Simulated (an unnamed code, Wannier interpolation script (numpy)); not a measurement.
## Spin Hall response of 2H PtSSe monolayer

How well does 2H PtSSe monolayer turn a charge current into a spin current?

Method: PBE, plane waves, spinors with spin–orbit coupling; Wannier interpolation on the unnamed code's states.

### Step 1. The starting structure

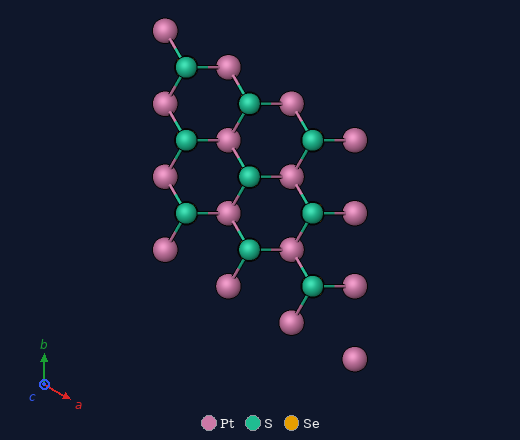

Start, viewed from above; platinum pink, sulfur teal, selenium orange. 3×3×1 cells are drawn. Bonds to atoms that aren't drawn are left out. Some periodic images of atoms are drawn too.

The cell holds 3 atoms: 1 Pt, 1 S and 1 Se. Cell: a = 3.166 Å, b = 3.166 Å, c = 16.210 Å, α = 90.0°, β = 90.0°, γ = 120.0°. own sheet built from covalent radii, 13 A of vacuum; start for a relaxation. Vacuum lies along c.

 

### Step 2. Coarse relaxation

The built sheet is only a guess, so atoms and in-plane cell are relaxed first, cheaply: no spin–orbit coupling and a coarse mesh. The height of the cell is held.

input.yaml

```yaml
crystal:
  lattice:
    - [3.16589, 0.0, 0.0]
    - [-1.582945, 2.741741, 0.0]
    - [0.0, 0.0, 16.21]
  atoms:
    - { symbol: Pt, position: [0.0, 0.0, 0.50458064] }
    - { symbol: S, position: [0.33333333, 0.66666667, 0.59685141] }
    - { symbol: Se, position: [0.33333333, 0.66666667, 0.39856795] }
kpoints:
  mp_grid: { grid: [6, 6, 1] }
scf:
  occupations: { method: fermi_dirac, width: 0.05 }
  max_iter: 100
hamiltonian:
  xc: pbe
relax:
  adjacent_minimum: "off"
  f_tol: 0.05
  max_steps: 40
  cell: { fix: [c, alpha, beta] }
```

Command:

```console
$ dft run input.yaml --threads 4 --pin off --max-ram 10240MiB --backend cpu --events-out ev --progress --plain --runs-dir out
```

Numbers of over 12 decimals in the logs are rounded to 6 here.

Output:

```text
Engine: dft, aarch64-unknown-linux-gnu
Pseudopotentials: kind: paw
Pseudopotential: Pt, paw, valence charge 18, recommended cutoff 420 eV (normal), Pt.paw
Pseudopotential: S, paw, valence charge 6, recommended cutoff 420 eV (normal), S.paw
Pseudopotential: Se, paw, valence charge 16, recommended cutoff 420 eV (normal), Se.paw
Functional definition: PBE
  parameter kappa = 0.804
[...]
F+E_penalty+E_count = -18893.75106441 eV   max|allowed force component| = 9.387e-4 eV/Å   (the final SCF, on the basis selected at the relaxed cell)
  cell:  # Å, volume = 173.7850 Å³
    - [3.518433, 0.0, 0]
    - [-1.759217, 3.047052, 0]
    - [0, 0, 16.21]
  atoms:
    - { symbol: Pt, position: [-3.700743401630845e-17, -2.4671622953265834e-17, 0.506268] }
    - { symbol: S, position: [0.333333, 0.666667, 0.587282] }
    - { symbol: Se, position: [0.333333, 0.666667, 0.406450] }
[key lines of the parts left out:]
SCF converged after 8 iterations
Free energy (F): -18893.751064 eV
Fermi energy:    0.808629 eV
P = ⅓ Tr σ = 0.0094 GPa (0.094 kbar)
```

It took 6.1 s on 4 threads of Arm Neoverse V2, shared host; peak memory 0.44 GiB.

The steps of the relaxation:

```
step  energy less that of the first step (eV)  largest force component (eV/Å)  pressure (GPa)  volume (Å³)
   1                                   0.0000                          1.5122            6.89       140.70
   2                                  -0.4580                          0.6705            0.58       155.12
   3                                  -0.6146                          0.2729           -0.14       168.91
   4                                  -0.6261                          0.1463           -0.01       173.42
   5                                  -0.6273                          0.0447            0.07       172.66
   6                                  -0.6273                          0.0176           -0.05       173.07
   7                                  -0.6274                          0.0033            0.00       172.88
  8*                                  -0.6349                          0.0023            0.09       172.88
   9                                  -0.6353                          0.0010            0.01       173.78
 10*                                  -0.6353                          0.0009            0.01       173.78
```

Relaxation steps marked * repeat the geometry before them on a plane-wave basis chosen anew for their cell, so energy and pressure can jump there.

The run keeps the 6 symmetry operations that it works with, so distortions that break them were not tested.

```csv
cell as run,before,after,change
a (Å),3.166,3.518,+11.1 %
b (Å),3.166,3.518,+11.1 %
```

The atoms that moved most (Å, along periodic axes as changes of fractional coordinates times the final cell, across vacuum about the mean position):

```
atom     dx     dy      dz  length
  S2  0.000  0.000  -0.155   0.155
 Se3  0.000  0.000   0.128   0.128
 Pt1  0.000  0.000   0.027   0.027
```

The relaxed structure:

```
Pt S Se
1.0
     3.51843    0.00000    0.00000
    -1.75922    3.04705    0.00000
     0.00000    0.00000   16.21000
Pt S Se
1 1 1
Direct
  0.00000 0.00000 0.50627
  0.33333 0.66667 0.58728
  0.33333 0.66667 0.40645
```

### Step 3. Relaxation

A finer mesh and a tighter force limit carry the relaxation on; a new start also renews the basis for the changed cell.

input.yaml

```yaml
crystal:
  lattice:
    - [3.5184330824, 0.0, 0.0]
    - [-1.7592165412, 3.0470524309, 0.0]
    - [0.0, 0.0, 16.21]
  atoms:
    - { symbol: Pt, position: [0.0, 0.0, 0.5062678813] }
    - { symbol: S, position: [0.3333333333, 0.6666666667, 0.5872819068] }
    - { symbol: Se, position: [0.3333333333, 0.6666666667, 0.406450212] }
kpoints:
  mp_grid: { grid: [8, 8, 1] }
scf:
  occupations: { method: fermi_dirac, width: 0.05 }
  max_iter: 100
hamiltonian:
  xc: pbe
relax:
  adjacent_minimum: "off"
  f_tol: 0.01
  max_steps: 60
  cell: { fix: [c, alpha, beta] }
```

Output:

```text
[...]
Crystal: 3 atoms, lattice volume = 173.785 Å³
Basis set: ecut = 420 eV, 3361 PW (Γ), exchange–correlation on 48×48×240 points (8 copies of the dense FFT grid, shifted against one another)
Bands: 24, of which v1, the nominal top of the filled ones, is band 20 counted from 1 (19 counted from 0)
Symmetry: 6 space group operations
[...]
k-points: 10 of 64 (time reversal used)
[...]
P = ⅓ Tr σ = -0.0199 GPa (-0.199 kbar)
--- Relaxed structure (3 steps of the walk, 3 accepted, 1 SCFs on fresh bases) ---
[...]
cell:  # Å, volume = 177.0850 Å³
    - [3.551682, 0, 0]
    - [-1.775841, 3.075847, 0]
    - [0, 0, 16.21]
  atoms:
    - { symbol: Pt, position: [1.851186914325971e-19, -3.700743415524893e-17, 0.506539] }
    - { symbol: S, position: [0.333333, 0.666667, 0.585445] }
    - { symbol: Se, position: [0.333333, 0.666667, 0.408015] }
[key lines of the parts left out:]
SCF converged after 8 iterations
Free energy (F): -18893.733566 eV
Fermi energy:    0.767902 eV
```

Wall time 3.2 s (4 threads); peak memory 0.45 GiB.

Step by step:

| step | energy less that of the first step (eV) | largest force component (eV/Å) | pressure (GPa) | volume (Å³) |
| --- | --- | --- | --- | --- |
| 1 | 0.0000 | 0.1292 | 0.06 | 173.78 |
| 2 | -0.0046 | 0.0174 | 0.04 | 176.37 |
| 3 | -0.0047 | 0.0078 | -0.02 | 177.09 |
| 4* | -0.0049 | 0.0079 | -0.02 | 177.09 |

Relaxation steps marked * repeat the geometry before them on a plane-wave basis chosen anew for their cell, so energy and pressure can jump there.

Forces are held to the 6 operations that the run works with; a distortion that breaks them can't arise in this run.

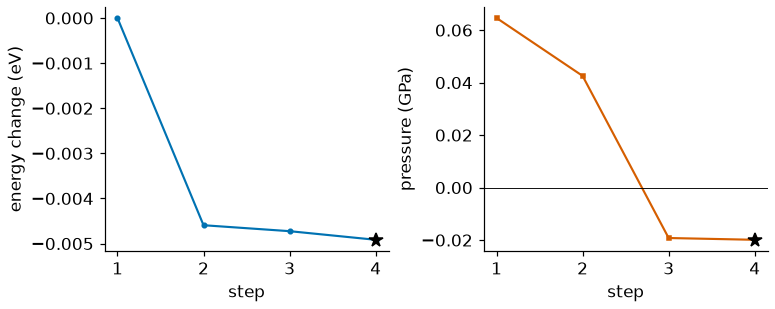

Energy and pressure along the relaxation. Stars mark steps on a basis chosen anew.

```
cell as run  before  after  change
      a (Å)   3.518  3.552  +0.9 %
      b (Å)   3.518  3.552  +0.9 %
```

The atoms that moved most (Å, along periodic axes as changes of fractional coordinates times the final cell, across vacuum about the mean position):

```csv
atom,dx,dy,dz,length
S2,0.000,0.000,-0.030,0.030
Se3,0.000,0.000,0.025,0.025
```

The relaxed structure:

```
Pt S Se
1.0
     3.55168    0.00000    0.00000
    -1.77584    3.07585    0.00000
     0.00000    0.00000   16.21000
Pt S Se
1 1 1
Direct
  0.00000 0.00000 0.50654
  0.33333 0.66667 0.58545
  0.33333 0.66667 0.40802
```

The relaxations use PAW potentials, the runs below norm-conserving ones.

### Step 4. Self-consistent run

A spin Hall current needs spin–orbit coupling here, so the states are spinors from the start. The run fixes the density and the energy scale for the windows of the Wannier step. A path through the zone is solved too, as a test for the model.

input.yaml

```yaml
crystal:
  lattice:
    - [3.5516823469, 0.0, 0.0]
    - [-1.7758411734, 3.0758471386, 0.0]
    - [0.0, 0.0, 16.21]
  atoms:
    - { symbol: Pt, position: [0.0, 0.0, 0.5065393174] }
    - { symbol: S, position: [0.3333333333, 0.6666666667, 0.5854453122] }
    - { symbol: Se, position: [0.3333333333, 0.6666666667, 0.4080153705] }
kpoints:
  mp_grid: { grid: [7, 7, 1] }
  band_path:
    path:
      - [0.0, 0.0, 0.0]
      - [0.5, 0.0, 0.0]
      - [0.3333333333, 0.3333333333, 0.0]
      - [0.0, 0.0, 0.0]
    npoints: 15
scf:
  occupations: { method: fermi_dirac, width: 0.05 }
  n_extra_bands: 8
  max_iter: 120
hamiltonian:
  xc: pbe
  pseudopotentials: { kind: nc_fr }
magnetization:
  noncollinear: true
  spin_orbit: true
basis:
  ecutwfc: 940.0
output:
  write_bands: true
  eigenvalues: true
checkpoint:
  write: ck
```

Output:

```text
Warning: basis.ecutwfc = 940 eV is below the records' recommended 1170.089609 eV, and the density's cutoff is lower with it unless basis.ecutrho_ratio is high enough to keep the records' density cutoff: compare with a run at a higher cutoff
[...]
non-collinear run that drives no moment, with spin-orbit: no starting moment large enough to seed its density (crystal.atoms[].spin), no starting occupations that ask for one, no magnetisation constraint and no magnetic field, so the semilocal B_xc is pinned to zero
Crystal: 3 atoms, lattice volume = 177.085 Å³
Basis set: ecut = 940 eV, 11571 PW (Γ)
Bands: 48, of which v1, the nominal top of the filled ones, is band 40 counted from 1 (39 counted from 0)
Symmetry: 6 space group operations + 6 with time reversal
[...]
k-points: 8 of 49 (time reversal used)
Projection manifold: j_resolved (fully-relativistic pseudo-atomic orbitals)
[...]
SCF iter   1: F=—  HF=-7158.683361 eV  |F-HF|=—  |Δ(HF+E_count)|=         —  Δρ=4.93e-2  dr2=5.21e0  dr2_m=0.00e0 (ungated)  ethr=3.10e-3  |M|=0.00e0 ∫|m|=0.00e0 μB  |m|>n=0.0e0 m-floor=0.0e0 τ_xc=0.0e0  β_m=1.00  ⟨swp⟩=13.8  Hψ=2391  notcnv=0
[...]
spin=Noncollinear: LDOS preconditioning applied to the charge; magnetization (m_x, m_y, m_z) channels mix plain (no charge-response kernel on spin).
SCF iter   2: F=—  HF=-7157.907196 eV  |F-HF|=—  |Δ(HF+E_count)|=   7.76e-1  Δρ=1.42e-2  dr2=4.93e-1  dr2_m=0.00e0 (ungated)  ethr=3.10e-3  |M|=0.00e0 ∫|m|=0.00e0 μB  |m|>n=0.0e0 m-floor=0.0e0 τ_xc=0.0e0  β_m=1.00  ⟨swp⟩=3.1  Hψ=707  notcnv=0
[...]
SCF iter   8: F=-7157.839943 eV  HF=-7157.839943 eV  |F-HF|=2.54e-9  |Δ(HF+E_count)|=   2.57e-8  Δρ=1.42e-6  dr2=3.80e-9  dr2_m=0.00e0 (ungated)  ethr=2.50e-10  |M|=0.00e0 ∫|m|=0.00e0 μB  |m|>n=0.0e0 m-floor=0.0e0 τ_xc=0.0e0  ⟨swp⟩=3.8  Hψ=961  notcnv=0
SCF 1 converged in 8 iterations: F = -7157.839943 eV  dr2 = 3.80e-9
NSCF: frozen V_eff on 46 k-points
SCF converged after 8 iterations
Magnetization: |M| = 0.0000 μB,  M = (+0.0000, +0.0000, +0.0000) μB
Absolute magnetization: 0.0000 μB (∫|m|)
  site 0: m = (+0.0000, +0.0000, +0.0000) μB, |m| = 0.0000 μB  (R = 1.00 Å)
  site 1: m = (+0.0000, +0.0000, +0.0000) μB, |m| = 0.0000 μB  (R = 1.00 Å)
  site 2: m = (+0.0000, +0.0000, +0.0000) μB, |m| = 0.0000 μB  (R = 1.07 Å)
Free energy (F): -7157.839943 eV
[...]
Internal energy: -7157.821558 eV  (E = F + TS)
E sigma→0 (E₀):  -7157.830750 eV
Entropy (-TS):   -0.018384 eV (-6.128 meV/atom)
Fermi energy:    0.888080 eV
[...]
--- Band table (eV; the first three rows and the last of 8) ---
  k-point 0: bands = [... 36 lower, 1.1572, 1.1572, 1.2711, 1.2711, 1.6361, 1.6361, 1.6672, 1.6672, ... 4 higher]
  k-point 1: bands = [... 36 lower, 0.5131, 0.5588, 0.8637, 0.9733, 1.2106, 1.2165, 1.5398, 1.5556, ... 4 higher]
  k-point 2: bands = [... 36 lower, -0.3351, -0.1211, 0.2545, 0.2903, 0.9256, 1.1321, 1.8593, 1.8977, ... 4 higher]
  k-point 7: bands = [... 36 lower, -1.9726, -1.7040, -0.4163, 0.2839, 1.1883, 1.3486, 1.8863, 1.9845, ... 4 higher]
```

It took 44 s on 4 threads; peak memory 2.1 GiB.

Read from the output:

```
Fermi energy : 0.8881 eV
```

The run, held to time reversal, converged; its Fermi energy lies at 0.89 eV on this program's zero.

The cutoff lies under the one recommended for these potentials, to save time; total energies need not be converged at it.

### Step 5. Topological invariants

The run restarts from the converged density, follows the filled states over planes of the zone, and reads parities where the symmetry of the state allows it.

input.yaml, the sections that differ from step 4:

```yaml
kpoints:
  mp_grid: { grid: [7, 7, 1] }
checkpoint:
  read: ck
output:
  topological_invariants: true
# crystal, scf, hamiltonian, magnetization, basis: as in step 4
```

Output:

```text
[...]
Crystal: 3 atoms, lattice volume = 177.085 Å³
Basis set: ecut = 940 eV, 11571 PW (Γ)
Bands: 48, of which v1, the nominal top of the filled ones, is band 40 counted from 1 (39 counted from 0)
Symmetry: 6 space group operations + 6 with time reversal
[...]
k-points: 8 of 49 (time reversal used)
[...]
--- Topological invariants of the lowest 40 bands, as many as the electrons (of this functional, at the state reached) ---
  two sampled axes: the sheet's index is ν = 0
  bands 40 and 41 are separated throughout the plane, as estimated from the states at the SCF's k-points
  smallest direct gap kept (no minimum is searched for): 0.1521 eV, known to 1.1e-3 eV, at k = (0.1964, 0.8036, 0.0000) in reciprocal vectors
  plane       ν
  k3 = 0      0
[key lines of the parts left out:]
Converged-ψ floor refinement (derivative, response, wavefunction or occupation consumer): ⟨swp⟩=7.2  Hψ=2907  notcnv=0
SCF converged after 3 iterations
Magnetization: |M| = 0.0000 μB,  M = (+0.0000, +0.0000, +0.0000) μB
Free energy (F): -7157.839943 eV
Fermi energy:    0.888052 eV
```

It took 45 s on 4 threads; peak memory 2.7 GiB; 2.9 min of CPU time.

Planes of the zone:

```
normal   place  result
    b3  centre   ν = 0
```

The Z₂ index is 0: no edge states are protected by time reversal. But these bands overlap the next ones in energy by 0.52 eV, so the system conducts: the index belongs to the lowest 40 bands, and no quantised response follows.

### Step 6. The Wannier set

Hall sums need up to millions of k-points, far too many to solve directly. Wannier functions carry the Hamiltonian from a coarse mesh to any point. States in the frozen window are kept exactly on the mesh, and the wide outer window gives the s and p orbitals states to project on.

Trial orbitals: Pt 6s, Pt 5d, S 3s, S 3p, Se 4s and Se 4p (28 spinor functions). The windows are counted from the Fermi energy of the run before: outer to 10.0 eV above it, frozen to 2.3 eV.

input.yaml, as its differences from that of step 5:

```diff
@@ -25,3 +25,14 @@
   read: ck
+  post_process_only: true
 output:
-  topological_invariants: true
+  wannier:
+    kmesh: [5, 5, 1]
+    projections:
+      - { species: Pt, l: s, shell: 6 }
+      - { species: Pt, l: d, shell: 5 }
+      - { species: S, l: s, shell: 3 }
+      - { species: S, l: p, shell: 3 }
+      - { species: Se, l: s, shell: 4 }
+      - { species: Se, l: p, shell: 4 }
+    seedname: w
+    disentanglement: { window: [-14.47, 10.89], frozen_window: [-14.47, 3.22] }
```

Output:

```text
[...]
Crystal: 3 atoms, lattice volume = 177.085 Å³
Basis set: ecut = 940 eV, 11571 PW (Γ)
Bands: 48, of which v1, the nominal top of the filled ones, is band 40 counted from 1 (39 counted from 0)
Symmetry: 6 space group operations + 6 with time reversal
[...]
k-points: 8 of 49 (time reversal used)
Projection manifold: j_resolved (fully-relativistic pseudo-atomic orbitals)
[...]
SCF 1: post-processed at a frozen density
[...]
WARN: eigensolver did not converge (k=0): 2 band(s) unlocked after 20 sweeps at ethr=4.14e-12 eV (storage-precision floor; scheduled 1.00e-12 eV) (lowest unlocked band 46, counted from 0; max residual 1.30e-4 eV among the unlocked bands, 1.30e-4 eV over every band; other slots of this pass that fall short are told together in one closing line; warning suppressed until the next SCF loop or pass starts)
WARN: eigensolver did not converge in 7 slots of this pass, the one above among them; of largest residual over every band (k=6): 2 band(s) unlocked (lowest unlocked band 46, counted from 0; max residual 2.83e-4 eV among the unlocked bands, 2.83e-4 eV over every band); of lowest unlocked band (k=3): band 44
the Wannier pass solved 7 of the 25 points of its mesh, and has the states at the others by symmetry: states obtained by the crystal's operations at points that were solved too leave a residual of 3.60e-13 eV (read by the count's bands and the next), within 6.67e-6 eV
[...]
post-processed at a frozen density (a non-self-consistent diagonalisation pass)
Frozen density: held to its close (this run's Kohn–Sham map moves it by 0.999 times the closing residual that it is held to, a close tighter than 2.5e-8 e/Å³ being held as that figure; up to 4 times is held)
Magnetization: |M| = 0.0000 μB,  M = (+0.0000, +0.0000, +0.0000) μB
Absolute magnetization: 0.0000 μB (∫|m|)
  site 0: m = (+0.0000, +0.0000, +0.0000) μB, |m| = 0.0000 μB  (R = 1.00 Å)
  site 1: m = (+0.0000, +0.0000, +0.0000) μB, |m| = 0.0000 μB  (R = 1.00 Å)
  site 2: m = (+0.0000, +0.0000, +0.0000) μB, |m| = 0.0000 μB  (R = 1.07 Å)
Free energy (F): -7157.839943 eV
[...]
Internal energy: -7157.821558 eV  (E = F + TS)
E sigma→0 (E₀):  -7157.830750 eV
Entropy (-TS):   -0.018384 eV (-6.128 meV/atom)
Fermi energy:    0.888080 eV
[...]
--- Band table (eV; the first three rows and the last of 8) ---
  k-point 0: bands = [... 36 lower, 1.1572, 1.1572, 1.2711, 1.2711, 1.6361, 1.6361, 1.6672, 1.6672, ... 4 higher]
  k-point 1: bands = [... 36 lower, 0.5131, 0.5588, 0.8637, 0.9733, 1.2106, 1.2165, 1.5398, 1.5556, ... 4 higher]
  k-point 2: bands = [... 36 lower, -0.3351, -0.1211, 0.2545, 0.2903, 0.9256, 1.1321, 1.8593, 1.8977, ... 4 higher]
  k-point 7: bands = [... 36 lower, -1.9726, -1.7040, -0.4163, 0.2839, 1.1883, 1.3486, 1.8863, 1.9845, ... 4 higher]
```

The job ended after 41 s (4 threads; peak memory 1.7 GiB; 2.7 min of CPU time).

The run warns that some states missed the solver's threshold; the test on the path below shows whether that reached the model.

The run wrote the overlaps, projections and energies for the next step.

(Part 1 of 2 ends here.)

[Logs and program files are shortened in this print: banners, set-up blocks, solver, clock and traceback lines can be left out without a mark of their own.]

[Logs are printed without paths, hosts, clocks, repeated set-up lines and the standing remarks that a program may print on its own settings, such as how far it seeks lower states.]

[Hosts, paths, dates, database ids (printed as entryN), source tags and the programs' standing remarks are cut or masked in the printed files.]

[Where a cell is said to come from a database of computed structures, the database is the Materials Project.]

[Lattice constants of own cells that a recipe calls measured were typed without a cited source.]
